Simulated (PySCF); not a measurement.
## Single-point calculation, with input and output: ClF₃

ClF₃, computed with RHF/minao, stability (PySCF 2.14.0).

Some settings of this run were made unusual or wrong on purpose.

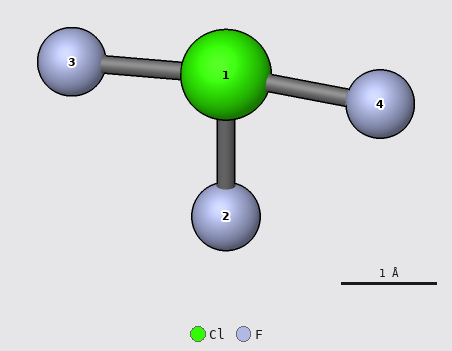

Fig. 1: The input geometry (ball-and-stick view, seen at a tilt; atoms are numbered from 1 in the order of the input).

Input file
```python
from pyscf import gto, scf

mol = gto.M(
    atom='Cl 0 0 -0.3757; F 0 0 1.2549; F 1.7138 0 -0.2825; F -1.7138 0 -0.2825',
    basis='minao',
    charge=0,
    spin=0,
    verbose=4,
)
mf = scf.RHF(mol)
field = 0.2  # electric field along z, atomic units
h = mf.get_hcore() + field*mol.intor('int1e_r')[2]
mf.get_hcore = lambda *args: h
e_nuc = mol.energy_nuc() - field*mol.atom_charges() @ mol.atom_coords()[:, 2]
mf.energy_nuc = lambda *args: e_nuc
mf.kernel()
mf.stability(internal=True, external=True)
mf.dip_moment()
print('orbital energies (hartree):', mf.mo_energy[..., max(0, mol.nelec[1]-3):mol.nelec[0]+3].round(4))
```

Hardware: 1 CPU thread, shared host.

Launch command:
```bash
OMP_NUM_THREADS=1 python input.py
```

The program's output
```
PySCF version 2.14.0

[INPUT] verbose = 4
[INPUT] num. atoms = 4
[INPUT] num. electrons = 44
[INPUT] charge = 0
[INPUT] spin (= nelec alpha-beta = 2S) = 0
[INPUT] symmetry False subgroup None
[INPUT] Mole.unit = angstrom
[INPUT] Symbol           X                Y                Z      unit          X                Y                Z       unit  Magmom
[INPUT]  1 Cl     0.000000000000   0.000000000000  -0.375700000000 AA    0.000000000000   0.000000000000  -0.709970104999 Bohr   0.0
[INPUT]  2 F      0.000000000000   0.000000000000   1.254900000000 AA    0.000000000000   0.000000000000   2.371417313717 Bohr   0.0
[INPUT]  3 F      1.713800000000   0.000000000000  -0.282500000000 AA    3.238612632280   0.000000000000  -0.533847630190 Bohr   0.0
[INPUT]  4 F     -1.713800000000   0.000000000000  -0.282500000000 AA   -3.238612632280   0.000000000000  -0.533847630190 Bohr   0.0

nuclear repulsion = 193.738620825377
number of shells = 8
number of NR pGTOs = 117
number of NR cGTOs = 24
basis = minao
ecp = {}

******** <class 'pyscf.scf.hf.RHF'> ********
method = RHF
initial guess = minao
damping factor = 0
level_shift factor = 0
DIIS = <class 'pyscf.scf.diis.CDIIS'>
diis_start_cycle = 1
diis_space = 8
diis_damp = 0
SCF conv_tol = 1e-09
SCF conv_tol_grad = None
SCF max_cycles = 50
direct_scf = True
direct_scf_tol = 1e-13
Set gradient conv threshold to 3.16228e-05
Initial guess from minao.
init E= -757.994697307786
  HOMO = -0.139318363993079  LUMO = -0.072568663034318  gap/eV = 1.81635
cycle= 1 E= -757.022964876788  delta_E= 0.972  |g|= 0.827  |ddm|= 3.26
  HOMO = -0.361006611858514  LUMO = -0.170308922650251  gap/eV = 5.18915
cycle= 2 E= -757.279653925652  delta_E= -0.257  |g|= 0.567  |ddm|= 2.67
  HOMO = -0.474752793233154  LUMO = 0.0117984010190687  gap/eV = 13.23973
cycle= 3 E= -757.473143467243  delta_E= -0.193  |g|= 0.167  |ddm|= 1.11
  HOMO = -0.464281605112353  LUMO = 0.0872119092657109  gap/eV = 15.00690
cycle= 4 E= -757.509449446513  delta_E= -0.0363  |g|= 0.0407  |ddm|= 0.762
  HOMO = -0.463369566887532  LUMO = 0.0774831812997131  gap/eV = 14.71735
cycle= 5 E= -757.510837571092  delta_E= -0.00139  |g|= 0.0124  |ddm|= 0.133
  HOMO = -0.462401228249479  LUMO = 0.0747513297178701  gap/eV = 14.61667
cycle= 6 E= -757.51093637275  delta_E= -9.88e-05  |g|= 0.00262  |ddm|= 0.0278
  HOMO = -0.462344271663601  LUMO = 0.0743079122468002  gap/eV = 14.60305
cycle= 7 E= -757.51094147645  delta_E= -5.1e-06  |g|= 0.000428  |ddm|= 0.00781
  HOMO = -0.462340090509409  LUMO = 0.0740756067542288  gap/eV = 14.59661
cycle= 8 E= -757.510941602451  delta_E= -1.26e-07  |g|= 0.000104  |ddm|= 0.00147
  HOMO = -0.462345634937503  LUMO = 0.0740877993889772  gap/eV = 14.59710
cycle= 9 E= -757.510941612582  delta_E= -1.01e-08  |g|= 4.5e-05  |ddm|= 0.000636
  HOMO = -0.46234524847555  LUMO = 0.0740773246207635  gap/eV = 14.59680
cycle= 10 E= -757.51094161466  delta_E= -2.08e-09  |g|= 8.93e-06  |ddm|= 0.000213
  HOMO = -0.462346160151854  LUMO = 0.0740796227897559  gap/eV = 14.59689
cycle= 11 E= -757.510941614743  delta_E= -8.3e-11  |g|= 1.36e-06  |ddm|= 3.64e-05
  HOMO = -0.462346375389772  LUMO = 0.0740797959530899  gap/eV = 14.59690
```

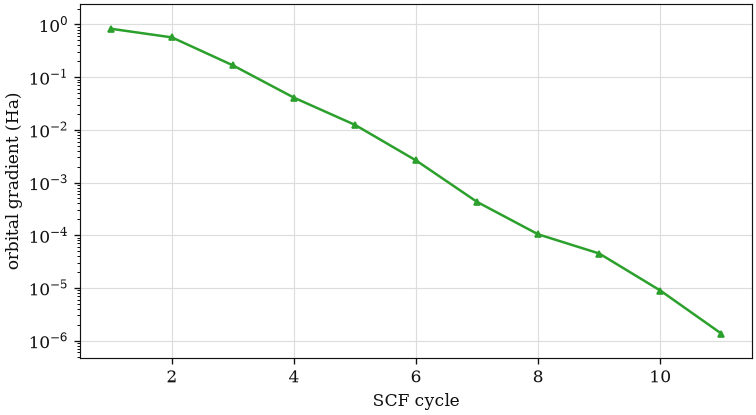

Fig. 2: Convergence of the self-consistent field: orbital gradient against the SCF cycle. The residual falls at every step.

```
Extra cycle  E= -757.510941614744  delta_E= -9.09e-13  |g|= 4.55e-07  |ddm|= 3.35e-06
converged SCF energy = -757.510941614744
rhf_internal: lowest eigs of H = [0.56078237 0.56117922 1.05378932]
<class 'pyscf.scf.hf.RHF'> wavefunction is stable in the internal stability analysis
rhf_real2complex: lowest eigs of H = [0.06545496 0.06753382 0.22947143]
<class 'pyscf.scf.hf.RHF'> wavefunction is stable in the real -> complex stability analysis
rhf_external: lowest eigs of H = [-0.13603071 -0.00932604 -0.00540822]
<class 'pyscf.scf.hf.RHF'> wavefunction has an RHF/RKS -> UHF/UKS instability
Dipole moment(X, Y, Z, Debye): -0.00000, -0.00000,  5.43586
orbital energies (hartree): [-0.5827 -0.5637 -0.4623  0.0741  0.1382]
```

What the run reported

```tsv
quantity	value
outcome	converged
SCF energy	−757.510942 hartree
stability analysis	internal: stable; real -> complex: stable; RHF/RKS -> UHF/UKS: unstable
dipole moment	5.44 D
wall time	1.8 s
```

Some settings of this run were drawn to be unusual or wrong. It converged; results that depend on the unusual settings are not reference values.

Hardware used: one thread of Arm Neoverse N1. The machine was shared with other jobs.
